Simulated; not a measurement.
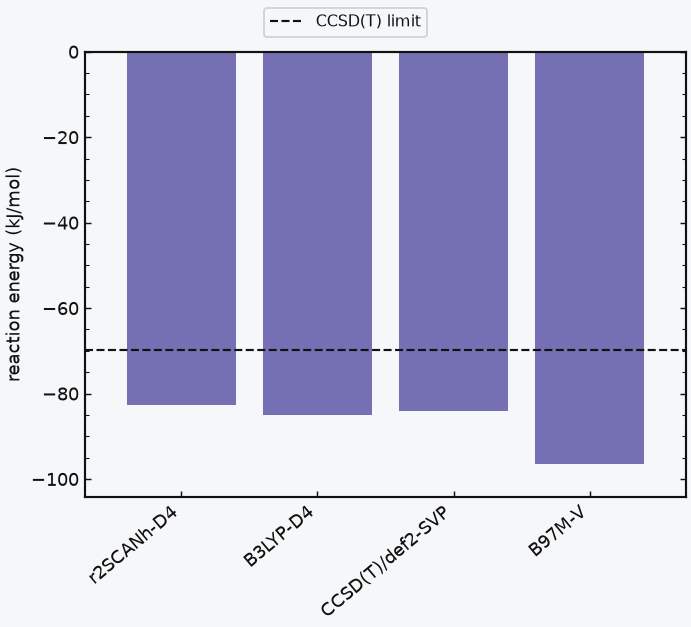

Electronic reaction energy of C₂H₇FSn (FC[CH2][SnH3]) + HF (F) → SnH₃F ([F][SnH3]) + C₂H₅F (CCF) (SMILES in brackets) at several levels (functionals in def2-TZVPP unless a basis is named), isolated molecules at PBE0-D4 triple-zeta geometries, minima by their frequencies, no zero-point or thermal terms. The line is frozen-core CCSD(T) at the basis limit (MP2 extrapolated from triple and quadruple zeta, plus CCSD(T) less MP2 in a smaller set). The distance of CCSD(T)/def2-SVP to the limit includes basis error. Core potentials past Kr.

> Which level comes closest to the line (CCSD(T) limit), and which misses most?

Closest r2SCANh-D4 (−82.8 kJ/mol), against −69.8 kJ/mol; farthest B97M-V (−96.5 kJ/mol).

> Give the values.

| level | kJ/mol | less CCSD(T) limit |
| --- | --- | --- |
| r2SCANh-D4 | −82.8 | −13.0 |
| B3LYP-D4 | −84.9 | −15.1 |
| CCSD(T)/def2-SVP | −84.0 | −14.1 |
| B97M-V | −96.5 | −26.7 |
| CCSD(T) limit | −69.8 | 0.0 |

Known limits of this run: outer-core shells are correlated without core-valence functions, which makes the correlated values less sure; spin-orbit coupling is left out, and with Sn it can shift these values; one conformer of each flexible molecule.
